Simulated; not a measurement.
A series of calculations on BH$_{2}$ClF

### Relaxation

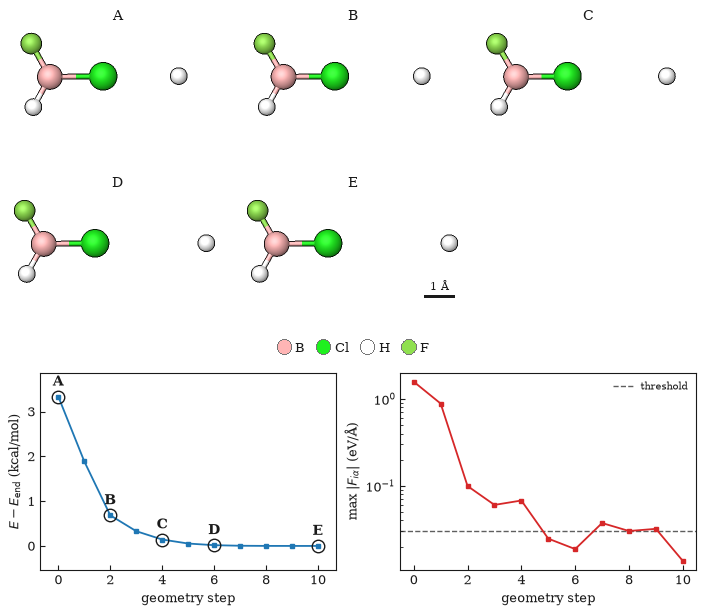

Frames of a relaxation of BH$_{2}$ClF (multiplicity 2), marked on the history of the run. A ball-and-stick model, seen at a tilt.

The run was meant to prepare an end point of a later path (reaction) calculation, from a guessed geometry; whether the relaxed structure still is that end point isn't judged here.

The calculation used UHF/6-31G*. Settings: collinear spin; force threshold 0.03 eV/Å; at most 50 steps.

**Describe the path.**

An H atom moves most after the best rigid fit: 1.22 Å. Largest moves by element: H 1.22 Å, Cl 0.34 Å, F 0.30 Å, B 0.28 Å. Near-neighbour distances that change, for instance: B–Cl 1.818 → 1.755 Å, B–F 1.297 → 1.302 Å. Over 10 geometry steps the energy falls by 3.33 kcal/mol. The largest force component goes from 1.6 to 0.014 eV/Å. The run took 5.7 s on 1 thread of Intel(R) Xeon(R) 6975P-C (Granite Rapids) (shared host), peak memory 0.12 GiB. From step 0 to 2: an H atom moves most (0.28 Å), energy −2.65 kcal/mol. From step 2 to 4: an H atom moves most (0.34 Å), energy −0.54 kcal/mol. From step 4 to 6: an H atom moves most (0.32 Å), energy −0.13 kcal/mol. From step 6 to 10: an H atom moves most (0.28 Å), energy −0.02 kcal/mol.

```csv
step,"E − E(0), kcal/mol","largest force component, eV/Å"
0,0.00,1.5834
1,-1.45,0.8870
2,-2.65,0.0996
3,-3.00,0.0604
4,-3.19,0.0679
5,-3.28,0.0247
6,-3.32,0.0187
7,-3.33,0.0374
8,-3.33,0.0303
9,-3.33,0.0320
10,-3.33,0.0137
```

Limits of the set-up: the start holds two separate molecules, 2.6 Å apart at their closest, whose relative position is a soft coordinate and is computed without a dispersion correction; Hartree-Fock leaves out electron correlation.

### Relaxation

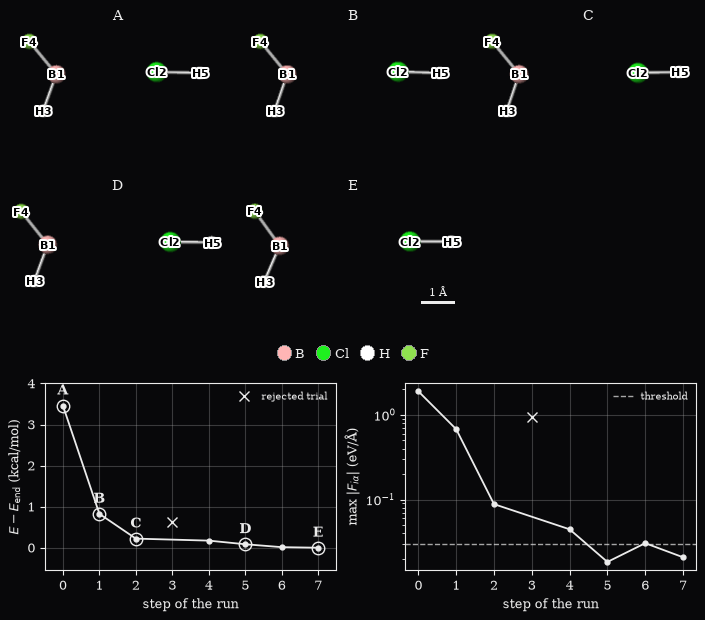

Frames of a relaxation of BH2ClF (multiplicity 2), marked on the history of the run. A ball-and-stick model, seen face on.

The run was meant to prepare an end point of a later path (reaction) calculation, from a guessed geometry; whether the relaxed structure still is that end point isn't judged here.

Theory: UHF/6-31G*. Settings: collinear spin; force threshold 0.03 eV/Å; at most 50 steps.

Describe the path.

Answer. The atom that moves furthest after the best rigid fit is Cl2 (0.56 Å). By element the largest moves are Cl 0.56 Å, H 0.51 Å, B 0.36 Å, F 0.29 Å. Some distances before and after: Cl2–H5 1.318 → 1.266 Å. Over 6 accepted moves (7 points after the start) the energy falls by 3.46 kcal/mol. The largest force component goes from 1.9 to 0.021 eV/Å. The line search rejected the trial step at point 3 of the run, counted from 0. From step 0 to 1: Cl2 moves most (0.19 Å), energy −2.64 kcal/mol. From step 1 to 2: Cl2 moves most (0.15 Å), energy −0.60 kcal/mol. From step 2 to 5: Cl2 moves most (0.08 Å), energy −0.14 kcal/mol. From step 5 to 7: H3 moves most (0.15 Å), energy −0.08 kcal/mol.

Limits of the set-up: the start holds two separate molecules, 3.1 Å apart at their closest, whose relative position is a soft coordinate and is computed without a dispersion correction; Hartree-Fock leaves out electron correlation.

### Path

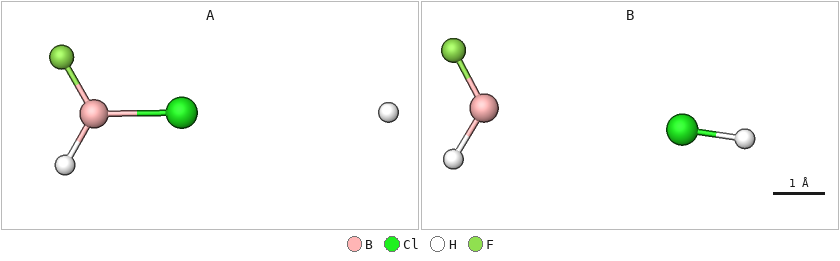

The two relaxed end points of a path for BH2ClF (multiplicity 2), made up at the start of BHClF and H. A ball-and-stick model, seen face on.

The calculation used UHF/6-31G* in the program.

Run with 5 movable images; climbing image; force threshold 0.03 eV/Å; iteration limit 60.

Start:
```xyz
5

B     0.0017    0.0000   -0.3580
Cl   -0.0096    0.0000    1.3971
H     1.0209    0.0000   -0.9487
F    -1.1348    0.0000   -0.9939
H     0.0091    0.0000    5.5384
```

End:
```xyz
5

B    -0.0448    0.0000   -0.6757
Cl   -0.0137    0.0000    3.3143
H     1.0336    0.0000   -1.1890
F    -1.1305    0.0000   -1.3941
H     0.0428    0.0000    4.5794
```

Q: What barrier does the band find between them, and by what path?

A: The energy climbs by 50.5 kcal/mol to image 3 and then falls by 24.9 kcal/mol, so the end point sits at +25.6 kcal/mol. Breaking: B1–Cl2 (1.76 → 2.21 at the top → 3.99 Å). Forming: Cl2–H5 (4.14 → 1.47 at the top → 1.27 Å). The band converged in 11 iterations. The largest component of the band force went from 4.5 to 0.026 eV/Å. The climbing image converged on the top of the path. Its vibrational analysis gives one imaginary mode (1270i cm⁻¹), as a transition state must have.

Energies of the converged images:

```json
{"image": "0", "path (Å)": "0.00", "E (kcal/mol)": "0.0"}
{"image": "1", "path (Å)": "0.74", "E (kcal/mol)": "0.2"}
{"image": "2", "path (Å)": "1.47", "E (kcal/mol)": "3.1"}
{"image": "3", "path (Å)": "2.21", "E (kcal/mol)": "50.5"}
{"image": "4", "path (Å)": "2.84", "E (kcal/mol)": "30.8"}
{"image": "5", "path (Å)": "3.48", "E (kcal/mol)": "26.2"}
{"image": "6", "path (Å)": "4.11", "E (kcal/mol)": "25.6"}
```

The geometry at the top of the path:

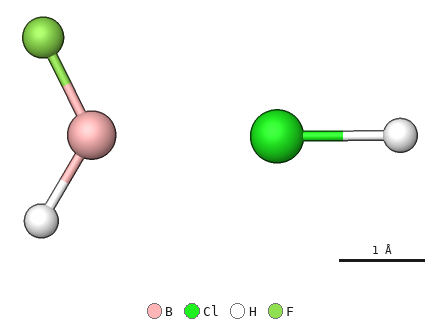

Limits of the set-up: the start holds two separate molecules, 4.1 Å apart at their closest, whose relative position is a soft coordinate and is computed without a dispersion correction; Hartree-Fock leaves out electron correlation.
